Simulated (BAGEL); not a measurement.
**HF/STO-3G (density fitting with qzvpp-jkfit) run of CH2F2 (difluoromethane)**

Aim: the electronic atomisation energy of CH2F2 (difluoromethane) at HF/STO-3G (density fitting with qzvpp-jkfit), from 4 runs. 

Program for the calculation: BAGEL 1.2.2.

16 further runs of the same task are left out: 16 set aside as unsound or not needed.

### 1 The molecule

CH2F2: 5 atoms, total charge 0, spin state singlet. SMILES: `FCF`. The coordinates come from a PBE0-D4/def2-TZVP relaxation.

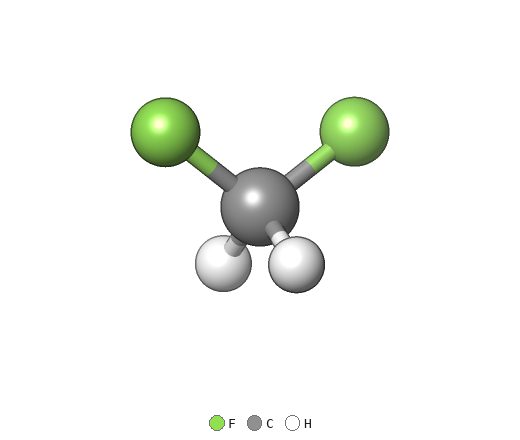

The structure, seen from a chosen angle (fluorine green, carbon grey, hydrogen white).

### 2 A single-point energy at HF/STO-3G (density fitting with qzvpp-jkfit)

File hf.json:

```json
{ "bagel": [

{
  "title": "molecule",
  "basis": "sto-3g",
  "df_basis": "qzvpp-jkfit",
  "angstrom": true,
  "geometry": [
    { "atom": "F", "xyz": [      -1.073300,       0.191200,       0.698300 ] },
    { "atom": "C", "xyz": [       0.010100,      -0.016900,      -0.082300 ] },
    { "atom": "F", "xyz": [       1.090500,      -0.179200,       0.713200 ] },
    { "atom": "H", "xyz": [      -0.142700,      -0.932900,      -0.659500 ] },
    { "atom": "H", "xyz": [       0.165300,       0.864200,      -0.711100 ] }
  ]
},

{ "title": "hf" },

{ "title": "print", "file": "orbitals.molden", "orbitals": true }

]}
```

Run with:

```console
$ BAGEL_NUM_THREADS=1 BAGEL hf.json > hf.out
```

The program printed:

```text
* using 1 threads per process

  ===============================================================
  ===============================================================

  *** Geometry ***

  { "atom" : "F", "xyz" : [     -2.028243,      0.361316,      1.319596 ] },
  { "atom" : "C", "xyz" : [      0.019086,     -0.031936,     -0.155524 ] },
  { "atom" : "F", "xyz" : [      2.060746,     -0.338639,      1.347753 ] },
  { "atom" : "H", "xyz" : [     -0.269664,     -1.762926,     -1.246274 ] },
  { "atom" : "H", "xyz" : [      0.312372,      1.633101,     -1.343784 ] },

  Number of auxiliary basis functions:      265

  Since a DF basis is specified, we compute 2- and 3-index integrals:
    o Being stored without compression. Storage requirement is 0.001 GB

  Number of basis functions:       17
  Number of electrons      :       26

    * METHOD: MOLECULE                             0.05

  *** RHF ***

  === Nuclear Repulsion ===
    77.4682105308

      * DIIS with orbital gradients will be used.

  === RHF iteration (sto-3g) ===
      0       -234.51135342          0.03558394           0.00
      1       -234.61803179          0.00835742           0.00
      2       -234.62421122          0.00186723           0.00
      3       -234.62486784          0.00019814           0.00
      4       -234.62487433          0.00002848           0.00
      5       -234.62487445          0.00000248           0.00
      6       -234.62487445          0.00000066           0.00
      7       -234.62487445          0.00000017           0.00
      8       -234.62487445          0.00000003           0.00
      9       -234.62487445          0.00000000           0.00
    * SCF iteration converged.

    * Permanent dipole moment:
           (   -0.000934,     0.014475,     0.497566) a.u.

    * METHOD: HF                                   0.06

    * METHOD: PRINT                                0.00

  ===============================================================
```

It took 0.36 s on 1 thread of Intel Xeon Platinum 8488C (Sapphire Rapids), shared host.

### 3 The C atom

File input.json:

```json
{ "bagel": [

{
  "title": "molecule",
  "basis": "sto-3g",
  "df_basis": "qzvpp-jkfit",
  "angstrom": true,
  "geometry": [
    { "atom": "C", "xyz": [    0.000000,    0.000000,    0.000000 ] }
  ]
},
{ "title": "uhf", "nopen": 2 },
{ "title": "print", "file": "orbitals.molden", "orbitals": true }

]}
```

Run with:

```console
$ BAGEL_NUM_THREADS=1 BAGEL input.json > input.out
```

The program printed:

```text
* using 1 threads per process

  ===============================================================
  ===============================================================

  *** Geometry ***

  { "atom" : "C", "xyz" : [      0.000000,      0.000000,      0.000000 ] },

  Number of auxiliary basis functions:       75

  Since a DF basis is specified, we compute 2- and 3-index integrals:
    o Being stored without compression. Storage requirement is 0.000 GB

  Number of basis functions:        5
  Number of electrons      :        6

    * METHOD: MOLECULE                             0.02

  *** Open-shell HF ***

  === Nuclear Repulsion ===
     0.0000000000

      * DIIS with orbital gradients will be used.

  === UHF iteration (sto-3g) ===
      0        -37.19852448          0.00000000           0.00
    * SCF iteration converged.

    * S^2 (UHF) is 2.0000

    * Permanent dipole moment:
           (    0.000000,     0.000000,    -0.000000) a.u.

    * METHOD: UHF                                  0.02

    * METHOD: PRINT                                0.00

  ===============================================================
```

Wall time 0.3 s (1 thread of Intel Xeon Platinum 8488C (Sapphire Rapids), shared host).

### 4 The F atom at the same level

File input.json:

```json
{ "bagel": [

{
  "title": "molecule",
  "basis": "sto-3g",
  "df_basis": "qzvpp-jkfit",
  "angstrom": true,
  "geometry": [
    { "atom": "F", "xyz": [       0.000000,       0.000000,       0.000000 ] }
  ]
},

{
  "title": "uhf",
  "nopen": 1
},

{
  "title": "print",
  "file": "orbitals.molden",
  "orbitals": true
}

]}
```

Run the same way, it converges to -97.98659 Eh (log not shown).

### 5 The H atom at the same level

File input.json:

```json
{ "bagel": [

{
  "title": "molecule",
  "basis": "sto-3g",
  "df_basis": "qzvpp-jkfit",
  "angstrom": "true",
  "geometry": [
    { "atom": "H", "xyz": [       0.000000,       0.000000,       0.000000 ] }
  ]
},

{
  "title": "uhf",
  "nopen": 1
},

{
  "title": "print",
  "file": "orbitals.molden",
  "orbitals": "true"
}

]}
```

Run with:

```console
$ BAGEL_NUM_THREADS=1 BAGEL input.json > input.out
```

The program printed:

```text
* using 1 threads per process

  ===============================================================
  ===============================================================

  *** Geometry ***

  { "atom" : "H", "xyz" : [      0.000000,      0.000000,      0.000000 ] },

  Number of auxiliary basis functions:       18

  Since a DF basis is specified, we compute 2- and 3-index integrals:
    o Being stored without compression. Storage requirement is 0.000 GB

  Number of basis functions:        1
  Number of electrons      :        1

    * METHOD: MOLECULE                             0.01

  *** Open-shell HF ***

  === Nuclear Repulsion ===
     0.0000000000

      * DIIS with orbital gradients will be used.

  === UHF iteration (sto-3g) ===
      0         -0.46658185          0.00000000           0.00
    * SCF iteration converged.

    * S^2 (UHF) is 0.7500

    * Permanent dipole moment:
           (    0.000000,     0.000000,     0.000000) a.u.

    * METHOD: UHF                                  0.01

    * METHOD: PRINT                                0.00

  ===============================================================
```

Run time: 0.3 s. Hardware: 1 thread of Intel Xeon Platinum 8488C (Sapphire Rapids), shared host.

### 6 What came out

Level: HF/STO-3G (density fitting with qzvpp-jkfit).

```
                     quantity          value
       molecule: total energy  -234.62487 Eh
      molecule: dipole moment         1.27 D
        molecule: HOMO energy      -11.10 eV
        molecule: LUMO energy       16.11 eV
      molecule: HOMO–LUMO gap       27.21 eV
         C atom: total energy   -37.19852 Eh
        C atom: dipole moment         0.00 D
                 C atom: ⟨S²⟩          2.000
         F atom: total energy   -97.98659 Eh
        F atom: dipole moment         0.00 D
                 F atom: ⟨S²⟩          0.750
         H atom: total energy    -0.46658 Eh
        H atom: dipole moment         0.00 D
                 H atom: ⟨S²⟩          0.750
electronic atomisation energy      14.150 eV
```

Taking the molecule apart into free atoms costs 14.15 eV (1365 kJ/mol), before zero-point energy and without spin-orbit coupling. Hartree–Fock lacks the correlation of the bonding pairs, which as a rule makes this value much too low; in minimal bases other errors can mask that. In a minimal basis such a difference can be off by several eV, whatever the method.
